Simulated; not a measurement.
# Neighbours in MoS₃, shell by shell

MoS₃, cubic, space group Pm3̄m (No. 221), a = 4.632 Å. The picture shows the structure after relaxing cell and atoms with PBEsol.

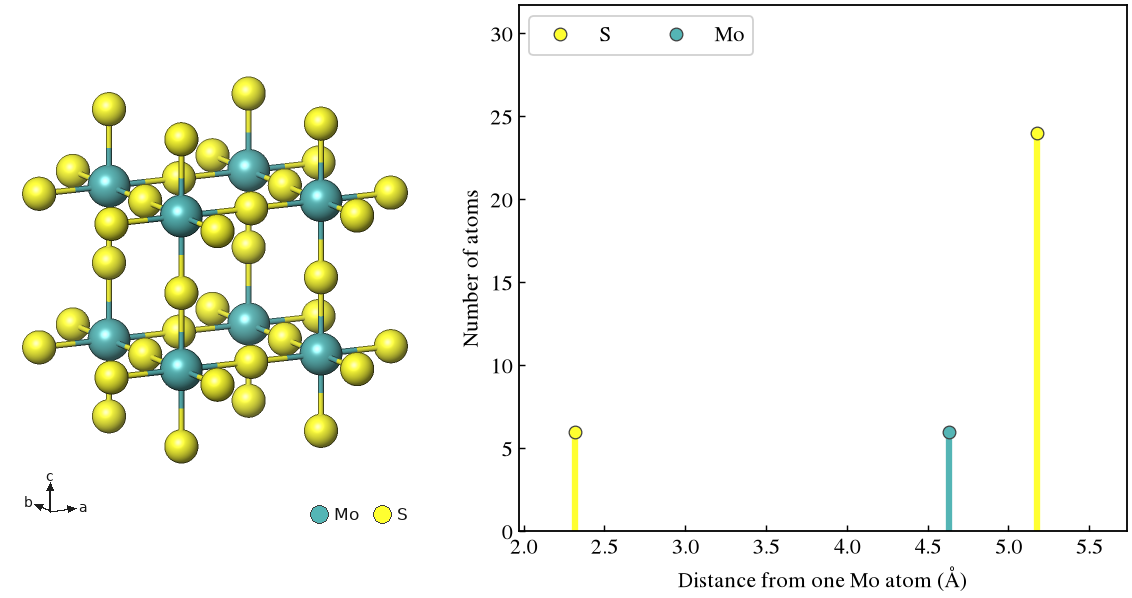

Counting outward from one Mo, the atoms come in shells: 6 S at 2.32 Å, 6 Mo at 4.63 Å and 24 S at 5.18 Å. A pair distribution function has its peaks at these distances, each broadened by the atoms' motion. The nearest other Mo atoms lie 4.63 Å away, 2.00 times as far as the first shell.

| distance (Å) | element | atoms |
| --- | --- | --- |
| 2.316 | S | 6 |
| 4.632 | Mo | 6 |
| 5.179 | S | 24 |

The structure was constructed for the calculation and doesn't come from an experiment.

Cost of the run (cell relaxation, PBEsol, MoS3, 4 atoms, k-mesh 10×10×10, cutoff 1088.5 eV): 21 s of wall time on 8 threads of Arm Neoverse N1, shared host.
